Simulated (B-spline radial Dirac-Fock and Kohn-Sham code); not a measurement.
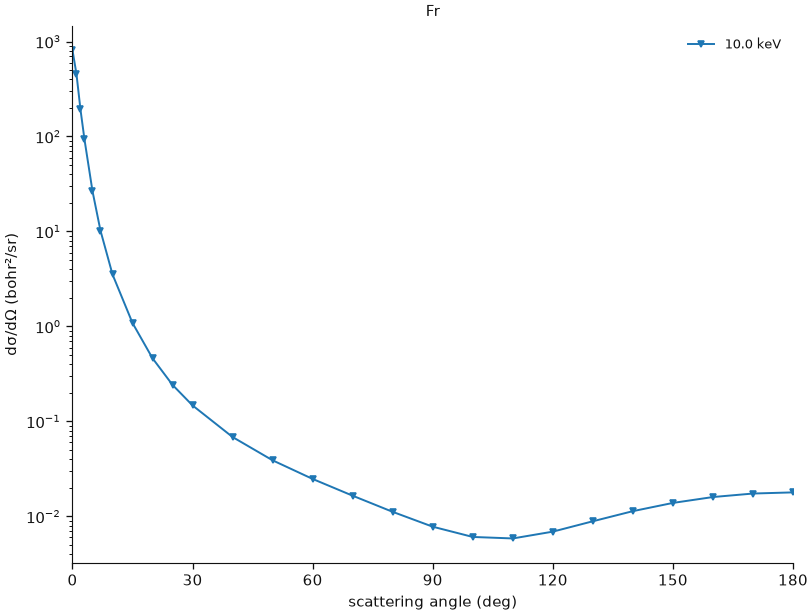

Differential cross section for elastic electron scattering against angle at 10.0 keV, computed at the marked angles. The figure is for atomic Fr. The calculation used Dirac partial waves in the static Dirac–Fock field with Furness–McCarthy exchange, no polarisation or absorption (a B-spline radial atomic code).

At 10.0 keV the cross section is 811 bohr²/sr at 0°, 0.0078 at 90° and 0.018 at 180°, with a minimum near 110°; the integral is 4.14 bohr².
